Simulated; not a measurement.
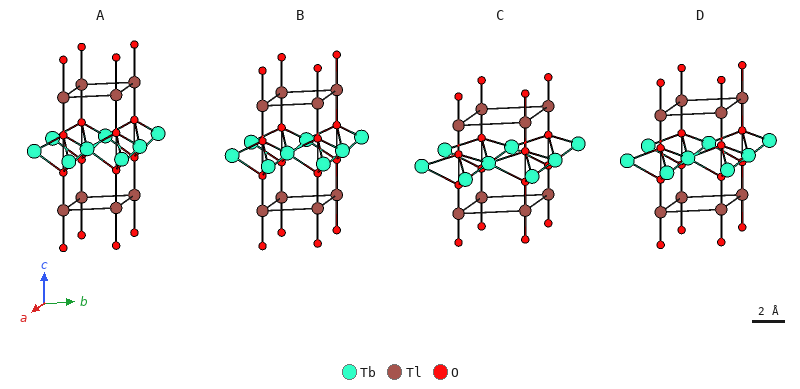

4 geometries from one relaxation of crystalline TbTlO2 (a generated structure, set up in P-6m2) (coarse preliminary run), in shuffled order. The picture is a ball-and-stick view of the cell of the calculation, seen slightly off an axis.

Computed with DFT PBE, scalar-relativistic, plane waves, PAW; 4f electrons in the core of a trivalent norm-conserving potential. Settings: plane-wave cutoff 690 eV; k-point mesh 6 × 6 × 4; occupations gaussian; smearing width 0.1 eV; no spin polarisation; cell and atoms relaxed; force threshold 0.04 eV/Å; at most 70 steps.

Q: Order the frames from highest to lowest energy.

A: C, D, B, A. They are steps 0, 2, 4, 11, at +1432 meV per atom, +622 meV per atom, +112 meV per atom relative to the last. After 9 accepted moves (11 points after the start) the energy has fallen by 1432 meV per atom. Largest force component: 2.3 eV/Å at the start, 0.0045 eV/Å at the end. Pressure: 2.61 GPa at the start and 0.07 GPa at the end. The SCF was repeated twice at an unchanged geometry on a basis and grid sized afresh for the cell, which shifted the energy by 6.8 meV per atom at most. The largest moves relative to the cell, 0.052 Å, are those of O atoms. Tb and Tl stay in place. Cell: a = b 4.300 → 3.405 Å (−20.8 %), c 5.793 → 7.406 Å (+27.8 %). Volume −19.9 %. Some distances before and after: Tb–Tb 4.300 → 3.405 Å, O–Tl 1.896 → 2.476 Å, O–Tb 2.677 → 2.317 Å. Bond angles that change, for instance: O–Tb–O 106.9° → 94.5°, Tb–O–Tb 106.9° → 94.5°, Tb–O–Tl 112.0° → 122.0°. The space group stays P-6m2 (No. 187). The run took 120 s on 1 thread of Intel(R) Xeon(R) Processor @ 2.70GHz, with other jobs on the host, peak memory 0.43 GiB.
